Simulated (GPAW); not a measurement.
# Mean inner potential of SnP from a slab

SnP, cubic, space group Fm3̄m (No. 225), a = 5.581 Å. An unrelaxed 11.2 Å thick slab with its faces normal to [001] was run with PBE in GPAW. The curves are averages over planes parallel to the faces: above, the electron density less that of free spherical atoms; below, what this does to the electrostatic potential. Grey lines mark the atomic planes; the vacuum lies on both sides.

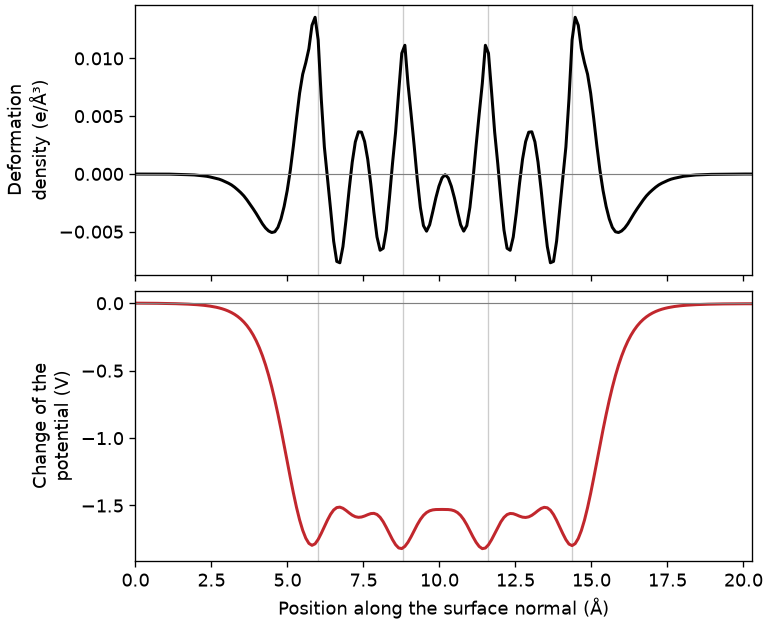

Averaged over the slab the potential changes by −1.62 V. Superposed free atoms alone have a mean inner potential of 18.03 V, so the slab comes to 16.41 V. The inner potential measures how far the electron clouds reach out, and bonding draws them in. An electron wave that passes through is shifted in phase by this potential, which is how electron holography measures it. The run says nothing on whether this crystal structure is the stable one.

Values given without a source come from calculations.

What the underlying runs cost (GPAW, PBE, SnP, cutoff 450 eV), all on 4 MPI ranks of AMD EPYC 7B13 (Zen 3), shared host:

| run | atoms | k-mesh | wall time |
| --- | --- | --- | --- |
| SCF and density | 2 | 7×7×7 | 5.8 s |
| slab of the crystal | – | 3×3×1 | 39 s |
